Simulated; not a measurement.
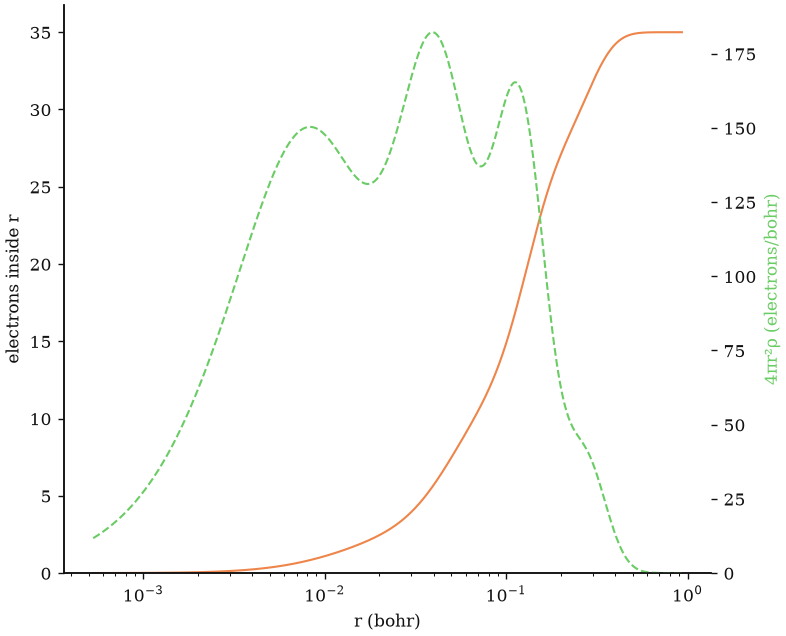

The americium ion Am⁶⁰⁺ in the configuration [Ar] 3d10 4s2 4p5 (4p1/2: 2, 4p3/2: 3). All numbers are computed, not measured: Dirac Kohn-Sham, PBE, spin-unpolarised, spherical densities, finite nucleus (the in-house radial solver).

The plot shows the number of electrons inside radius r (solid) and the radial density 4πr²ρ (dashed).

Read the plot.

Answer. The count levels off at 35 electrons. Half of them lie within 0.116 bohr, 90 % within 0.293 bohr and 99 % within 0.444 bohr. The radial density has minima at 0.0173 and 0.0726 bohr, where the count stands at 2.1 and 10.8; these part the shells that the density resolves.

The run behind this needed 0.07 s of wall time on one thread (processor not recorded).
